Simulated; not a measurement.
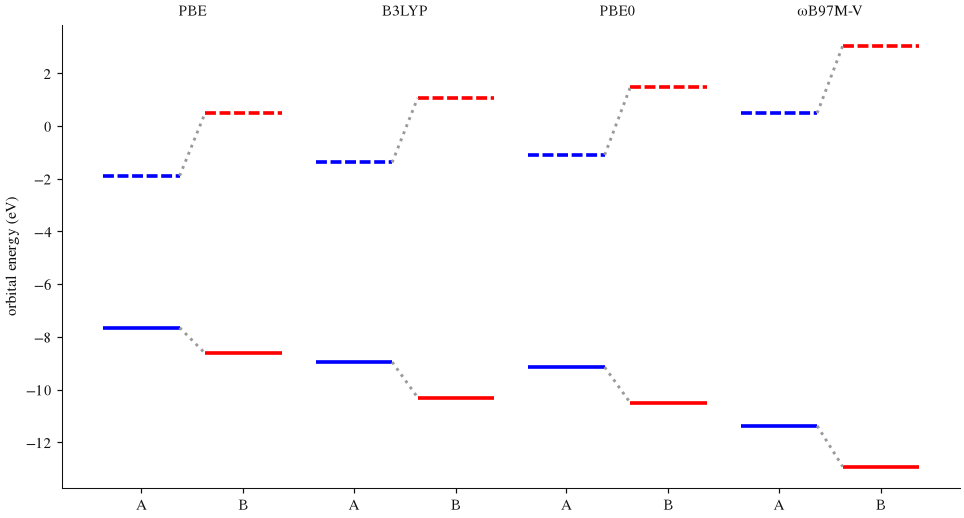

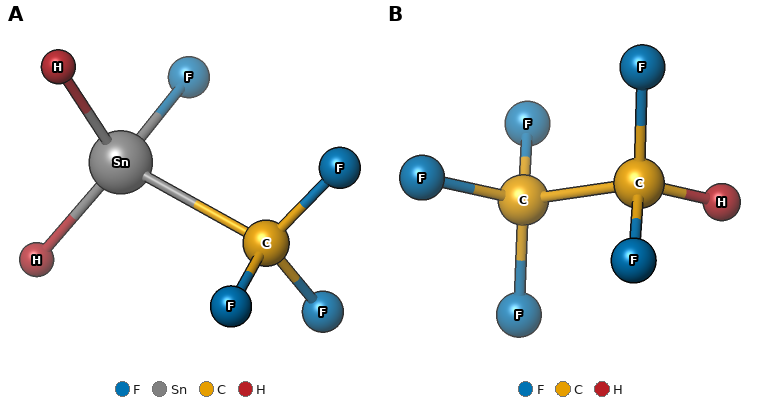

One change: A, CH₂F₄Sn (SMILES [F][SnH2][C](F)(F)F), becomes B, C₂HF₅ (SMILES FC(F)C(F)(F)F). SnH₂F (bound through Sn) on C is replaced by CHF₂ (bound through C). HOMO (solid) and LUMO (dashed) computed in def2-TZVPP at PBE0-D4/def2-TZVP geometries, both minima by their frequencies, gas phase. Empty levels above zero depend strongly on the basis.

**What does the change do to HOMO and LUMO?**

PBE: the HOMO falls by 0.98 eV, the LUMO rises by 2.39 eV, and the separation goes from 5.76 to 9.13 eV. B3LYP: the HOMO falls by 1.35 eV, the LUMO rises by 2.45 eV, and the separation goes from 7.57 to 11.37 eV. PBE0: the HOMO falls by 1.35 eV, the LUMO rises by 2.56 eV, and the separation goes from 8.05 to 11.96 eV. ωB97M-V: the HOMO falls by 1.55 eV, the LUMO rises by 2.55 eV, and the separation goes from 11.87 to 15.96 eV.

**Do the functionals agree on the effect?**

They agree on the direction for both levels; the HOMO shift lies between −1.55 and −0.98 eV and the LUMO shift between 2.39 and 2.56 eV, while the separations themselves differ by up to 6.8 eV between functionals.

Known limits of this run: core potentials past krypton; spin-orbit coupling is left out, and with Sn it can shift these values.
